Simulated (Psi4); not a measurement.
**GaNH3 (SMILES [NH2][GaH]) at U-revPBE/def2-TZVP**

Aim: the vertical ionisation energy of GaNH3 at U-revPBE/def2-TZVP, from 2 runs. 

Program for the calculation: Psi4 1.11.

2 further runs of the same task are left out: 1 that didn't finish, 1 set aside as unsound or not needed.

### 1 The molecule

The species is GaNH3 (5 atoms), meant as a doublet with charge 0. As SMILES, `[NH2][GaH]`. Geometry: relaxed at PBE0-D4/def2-TZVP. This is one conformer, not always the lowest.

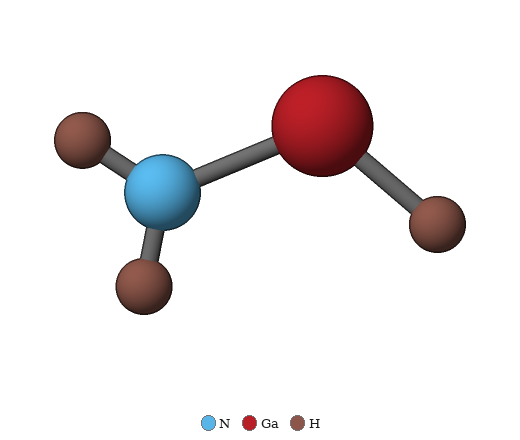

The structure, seen from a chosen angle (nitrogen blue, gallium red, hydrogen brown).

### 2 The energy at U-revPBE/def2-TZVP

gah3n.xyz reads:

```xyz
5
GaH3N
N     -0.211900    -0.684000     0.064700
Ga     0.815500     0.782900     0.417000
H     -0.946800    -0.701300    -0.625100
H     -0.115200    -1.569300     0.532000
H      0.508200     2.097900    -0.430100
```

run.py reads:

```python
import psi4

psi4.set_memory('2200 MB')
psi4.set_num_threads(1)
psi4.set_output_file('psi4.out', False)

with open('gah3n.xyz') as f:
    atoms = ''.join(f.readlines()[2:])
geom = psi4.geometry('0 2\n' + atoms + 'symmetry c1')

psi4.set_options({
    'basis': 'def2-TZVP',
    'reference': 'uks',
    'puream': True,
    'e_convergence': 1e-09,
    'd_convergence': 1e-08,
    'scf_type': 'pk',
    'dft_radial_points': 99,
    'dft_spherical_points': 590,
    'maxiter': 100,
})

e, wfn = psi4.energy('revpbe', return_wfn=True)
psi4.oeprop(wfn, 'WIBERG_LOWDIN_INDICES', 'DIPOLE', 'MULLIKEN_CHARGES')
print(f'total energy {e:.8f} hartree = {e * 27.211386:.5f} eV')
```

Launch:

```bash
$ python run.py
```

psi4.out:

```text
[...]
  Running in c1 symmetry.
[...]
  Nuclear repulsion =   95.419926874908640
[...]
  Multiplicity = 2
[...]
  Nalpha       = 21
  Nbeta        = 20
[...]
    Number of basis functions: 97
[...]
   @UKS iter   1: -1978.96407279439086   -9.76249e-01   3.52869e-02 ADIIS/DIIS
[...]
   @UKS iter  14: -1981.24890314379627   -2.36469e-11   9.84220e-09 DIIS
[...]
   @S^2 Observed:                7.531177915E-01
[...]
    Orbital Energies [Eh]
    ---------------------
    Alpha Occupied:
       1A   -370.943592     2A    -45.318406     3A    -40.154427
       4A    -40.152606     5A    -40.150830     6A    -13.975373
       7A     -5.255037     8A     -3.583608     9A     -3.577890
      10A     -3.573608    11A     -0.767748    12A     -0.716022
      13A     -0.714513    14A     -0.711386    15A     -0.710223
      16A     -0.699229    17A     -0.431269    18A     -0.405855
      19A     -0.298197    20A     -0.220684    21A     -0.167252
    Alpha Virtual:
      22A     -0.058938    23A      0.000574    24A      0.055332
      25A      0.076954    26A      0.080288    27A      0.152803
[...]
  @UKS Final Energy: -1981.24890314379627
   => Energetics <=
    Nuclear Repulsion Energy =             95.4199268749086400
    One-Electron Energy =               -2950.1694566032738294
    Two-Electron Energy =                 956.4060642141785138
    DFT Exchange-Correlation Energy =     -82.9054376296093380
    Empirical Dispersion Energy =           0.0000000000000000
    VV10 Nonlocal Energy =                  0.0000000000000000
    Total Energy =                      -1981.2489031437962694
[...]
 Multipole Moments:
 ------------------------------------------------------------------------------------
     Multipole            Electronic (a.u.)      Nuclear  (a.u.)        Total (a.u.)
 ------------------------------------------------------------------------------------
 L = 1.  Multiply by 2.5417464519 to convert [e a0] to [Debye]
 Dipole X            :          3.3525973           -3.5661113           -0.2135140
 Dipole Y            :          2.9729619           -3.3622894           -0.3893276
 Dipole Z            :          1.9165920           -1.9542468           -0.0376547
 Magnitude           :                                                    0.4456255
[...]
  Mulliken Charges: (a.u.)
   Center  Symbol    Alpha    Beta     Spin     Total
       1     N     3.78274  3.77265  0.01009 -0.55539
       2    GA    15.80830 15.01521  0.79309  0.17649
       3     H     0.39985  0.37804  0.02181  0.22211
       4     H     0.38552  0.38869 -0.00317  0.22578
       5     H     0.62358  0.44540  0.17818 -0.06899
   Total alpha = 21.00000, Total beta = 20.00000, Total charge = -0.00000
  Wiberg Bond Indices using Orthogonal Lowdin Orbitals:
  Total Bond Index:
[...]
```

On the terminal:

```text
total energy -1981.24890314 hartree = -53912.52867 eV
```

Wall time 13 s (1 thread of AMD EPYC 9R45 (Zen 5), shared host); peak memory 1.1 GiB.

### 3 The singlet cation: energy and forces at revPBE/def2-TZVP

gah3n.json reads:

```json
{
 "schema_name": "qcschema_input",
 "schema_version": 1,
 "molecule": {
  "schema_name": "qcschema_molecule",
  "schema_version": 2,
  "symbols": ["N", "Ga", "H", "H", "H"],
  "geometry": [-0.40043297, -1.29257267, 0.12226528, 1.54107165, 1.47946658, 0.78801579, -1.78919269, -1.32526493, -1.1812678, -0.21769645, -2.96554721, 1.0053343, 0.96035882, 3.96445644, -0.81277121],
  "molecular_charge": 1,
  "molecular_multiplicity": 1,
  "fix_symmetry": "c1",
  "fix_com": true,
  "fix_orientation": true
 },
 "driver": "gradient",
 "model": {
  "method": "revpbe",
  "basis": "def2-TZVP"
 },
 "keywords": {
  "puream": true,
  "e_convergence": 1e-09,
  "d_convergence": 1e-08,
  "scf_type": "pk",
  "dft_radial_points": 99,
  "dft_spherical_points": 590
 }
}
```

Launch:

```bash
$ psi4 --qcschema gah3n.json -n 1 --memory 2200MB
```

stdout:

```text
[...]
  Running in c1 symmetry.
[...]
  Nuclear repulsion =   95.419926978700360
[...]
  Multiplicity = 1
[...]
  Nalpha       = 20
  Nbeta        = 20
[...]
    Number of basis functions: 97
[...]
   @RKS iter   1: -1978.91983545245330   -9.32012e-01   3.41232e-02 DIIS/ADIIS
[...]
   @RKS iter  14: -1980.96075419912017   -5.68434e-12   3.24219e-09 DIIS
[...]
    Orbital Energies [Eh]
    ---------------------
    Doubly Occupied:
       1A   -371.250061     2A    -45.622469     3A    -40.458253
       4A    -40.458028     5A    -40.453999     6A    -14.211631
       7A     -5.559178     8A     -3.886512     9A     -3.884968
      10A     -3.874289    11A     -1.029965    12A     -1.018785
      13A     -1.018019    14A     -1.012460    15A     -1.008946
      16A     -0.962007    17A     -0.654371    18A     -0.650686
      19A     -0.545166    20A     -0.446315
[...]
  @RKS Final Energy: -1980.96075419912017
   => Energetics <=
    Nuclear Repulsion Energy =             95.4199269787003601
    One-Electron Energy =               -2938.6035292911610668
    Two-Electron Energy =                 944.8556179934323609
    DFT Exchange-Correlation Energy =     -82.6327698800918427
    Empirical Dispersion Energy =           0.0000000000000000
    VV10 Nonlocal Energy =                  0.0000000000000000
    Total Energy =                      -1980.9607541991201742
[...]
 Multipole Moments:
 ------------------------------------------------------------------------------------
     Multipole            Electronic (a.u.)      Nuclear  (a.u.)        Total (a.u.)
 ------------------------------------------------------------------------------------
 L = 1.  Multiply by 2.5417464519 to convert [e a0] to [Debye]
 Dipole X            :        -42.5444824           43.9236600            1.3791777
 Dipole Y            :        -35.5885270           36.4890996            0.9005726
 Dipole Z            :        -23.4155300           24.2956417            0.8801117
 Magnitude           :                                                    1.8675542
[...]
  -Total Gradient:
     Atom            X                  Y                   Z
    ------   -----------------  -----------------  -----------------
       1       -0.029897865999    -0.003711046412    -0.026824034618
       2        0.040665500185     0.007389864749     0.035421049825
       3        0.006845693341    -0.008709534430     0.010225778166
       4       -0.000154518782     0.010452176398    -0.004570562520
       5       -0.017459605772    -0.005421062139    -0.014253179561
[...]
```

The result, in JSON:

```text
{
 "driver": "gradient",
 "model": {
  "method": "revpbe",
  "basis": "def2-TZVP"
 },
 "success": true,
 "return_result": [-0.029897865998594945, -0.0037110464122403902, -0.026824034618079688, 0.04066550018479073, 0.007389864748840555, 0.03542104982484634, 0.00684569334083146, -0.008709534430447658, 0.010225778166008115, -0.0001545187823141156, 0.010452176397811153, -0.004570562519786048, -0.017459605772470486, -0.005421062138865854, -0.014253179560522328],
 "properties": {
  "calcinfo_nbasis": 97,
  "calcinfo_nmo": 97,
  "calcinfo_nalpha": 20,
  "calcinfo_nbeta": 20,
  "calcinfo_natom": 5,
  "nuclear_repulsion_energy": 95.41992697870036,
  "return_energy": -1980.9607541991202,
  "return_gradient": [-0.029897865998594945, -0.0037110464122403902, -0.026824034618079688, 0.04066550018479073, 0.007389864748840555, 0.03542104982484634, 0.00684569334083146, -0.008709534430447658, 0.010225778166008115, -0.0001545187823141156, 0.010452176397811153, -0.004570562519786048, -0.017459605772470486, -0.005421062138865854, -0.014253179560522328],
  "scf_one_electron_energy": -2938.603529291161,
  "scf_two_electron_energy": 944.8556179934324,
  "scf_xc_energy": -82.63276988009184,
  "scf_dipole_moment": [1.3791776765896557, 0.9005725668372406, 0.8801117042832409],
  "scf_total_energy": -1980.9607541991202,
  "scf_total_gradient": [-0.029897865998594945, -0.0037110464122403902, -0.026824034618079688, 0.04066550018479073, 0.007389864748840555, 0.03542104982484634, 0.00684569334083146, -0.008709534430447658, 0.010225778166008115, -0.0001545187823141156, 0.010452176397811153, -0.004570562519786048, -0.017459605772470486, -0.005421062138865854, -0.014253179560522328],
  "scf_iterations": 14
 }
}
```

Run time: 12 s. Hardware: 1 thread of AMD EPYC 9R45 (Zen 5), shared host; peak memory 1.1 GiB.

### 4 Outcome

Level: U-revPBE/def2-TZVP.

```
                                          quantity           value
                       doublet GaNH3: total energy  -1981.24890 Eh
                      doublet GaNH3: dipole moment          1.13 D
 doublet GaNH3: HOMO energy (highest over α and β)        -4.55 eV
  doublet GaNH3: LUMO energy (lowest over α and β)        -3.09 eV
                               doublet GaNH3: ⟨S²⟩           0.753
                      singlet cation: total energy  -1980.96075 Eh
                       singlet cation: HOMO energy       -12.14 eV
                       singlet cation: LUMO energy       -11.03 eV
                     singlet cation: HOMO–LUMO gap         1.11 eV
          singlet cation: largest force on an atom      2.799 eV/Å
vertical ionisation energy (to the singlet cation)        7.841 eV
```

In words: Removing an electron at fixed nuclei costs 7.84 eV (181 kcal/mol). Only the singlet of the ionised species was computed; a triplet could lie lower. Mulliken charges (doublet GaNH3) run from -0.56 on N1 to +0.23 on H4.
